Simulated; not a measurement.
ZnCdTeSe (zincblende [001] superlattice) (Pmm2), computed twice by G0W0.

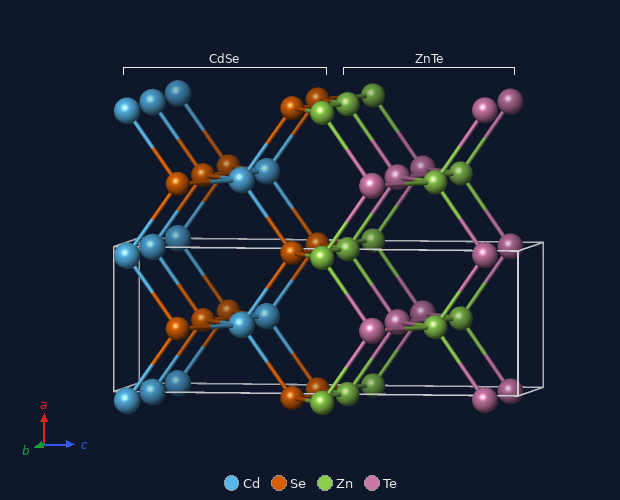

The structure (cadmium blue, selenium orange, zinc green, tellurium pink). 2×2×1 cells are drawn. Some periodic images of atoms are drawn too.

The structure was built from a prototype and need not be the compound's stable phase.

```yaml
crystal:
  lattice:
    - [4.25016, 0.00000, 0.00000]
    - [0.00000, 4.22717, 0.00000]
    - [0.00000, 0.00000, 12.01481]
  atoms:
    - { symbol: Cd, position: [0.00000, 0.00000, 0.07090] }
    - { symbol: Se, position: [0.50000, 0.00000, 0.19605] }
    - { symbol: Cd, position: [0.50000, 0.50000, 0.32238] }
    - { symbol: Se, position: [0.00000, 0.50000, 0.44804] }
    - { symbol: Zn, position: [0.00000, 0.00000, 0.55358] }
    - { symbol: Te, position: [0.50000, 0.00000, 0.67702] }
    - { symbol: Zn, position: [0.50000, 0.50000, 0.80203] }
    - { symbol: Te, position: [0.00000, 0.50000, 0.92506] }
```

The structure was relaxed with LDA. The runs that relaxed it are not among those shown. Spin-orbit coupling is left out unless a run names it. PAW set soft_2, made with PBE.

The first (start LDA, 4×4×2 mesh, 644 empty bands, screening to 120 eV; 1 × NVIDIA H100 80GB HBM3 (shared by 6 runs) with 3 threads of AMD EPYC 7R13 (Zen 3), shared host) gave, on its mesh: starting gap 0.52 eV, G0W0 gap 1.35 eV, RPA ε∞ (mean) 24.90, 61 s.

The second gave: starting gap 0.52 eV, G0W0 gap 1.62 eV, RPA ε∞ (mean) 24.96, 18 s.

Question: What was changed in the input? Choose among start, files, mesh, bands and cutoff, frequency model or another key.

Changed: empty bands from 644 to 163 and screening cutoff (eV) from 120.0 to 48. The starting gap stayed, which rules out the functional and points to the GW step. Other changes could give like numbers; this is the one that was made.

Limits: not at the basis limit; no spin-orbit coupling; coarse k mesh.

[Paths, hosts, dates, memory and timing lines, banners, echoed tables and standing remarks are left out of the program output.]

[Logs are printed without paths, hosts, clocks, repeated set-up lines and the standing remarks that a program may print on its own settings, such as how far it seeks lower states.]

[Runs of the session that timed out or met a known fault of the program may be left out.]

[Cells called generated may have been cut or substituted from an entry of the Crystallography Open Database or the Materials Project.]

[Hosts, paths, dates, database ids (printed as entryN), source tags and the programs' standing remarks are cut or masked in the printed files.]
